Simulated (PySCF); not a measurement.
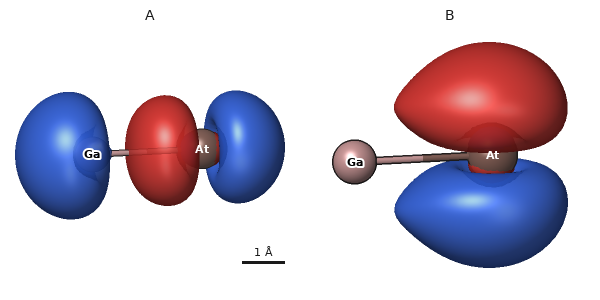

*GaAt. Two frontier orbitals, each drawn at the value that holds 80 % of its norm (blue and red are the two phases), in no order; of a degenerate pair one member is drawn.*

Core potentials replace the inner electrons of At.

All numbers below come from PySCF, PBE0/cc-pVDZ(-PP), non-relativistic Hamiltonian with scalar-relativistic core potentials where named, at a bond length of 2.702 Å.

Question: Label each orbital by symmetry, say whether it is occupied, and order them by energy.

Answer: Orbital B: π, occupied, −7.00 eV; mainly on At (95 %).
Orbital A: σ, occupied, −6.82 eV; shared between the atoms (Ga 45 %, At 55 %).
